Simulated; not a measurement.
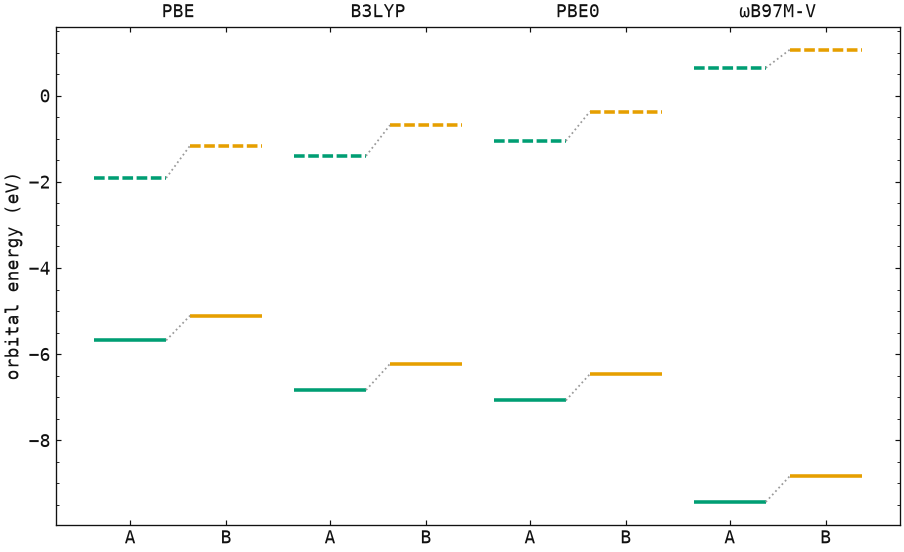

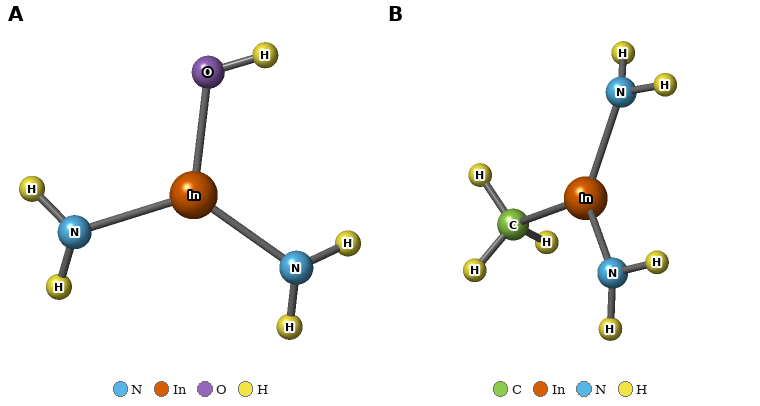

One change: A, InN₂H₅O (SMILES [NH2][In]([NH2])[OH]), becomes B, CH₇InN₂ (SMILES [CH3][In]([NH2])[NH2]). OH on In is replaced by CH₃. HOMO (solid) and LUMO (dashed) computed in def2-TZVPP at PBE0-D4/def2-TZVP geometries, both minima by their frequencies, gas phase. Empty levels above zero depend strongly on the basis.

What does the change do to HOMO and LUMO?

Answer. PBE: the HOMO rises by 0.57 eV, the LUMO rises by 0.75 eV, and the separation goes from 3.77 to 3.95 eV. B3LYP: the HOMO rises by 0.61 eV, the LUMO rises by 0.71 eV, and the separation goes from 5.43 to 5.54 eV. PBE0: the HOMO rises by 0.61 eV, the LUMO rises by 0.68 eV, and the separation goes from 6.02 to 6.09 eV. ωB97M-V: the HOMO rises by 0.60 eV, the LUMO rises by 0.42 eV, and the separation goes from 10.07 to 9.90 eV.

Do the functionals agree on the effect?

Answer. They agree on the direction for both levels; the HOMO shift lies between 0.57 and 0.61 eV and the LUMO shift between 0.42 and 0.75 eV, while the separations themselves differ by up to 6.3 eV between functionals.

Caveats: core potentials past krypton; spin-orbit coupling is left out, and with In it can shift these values.
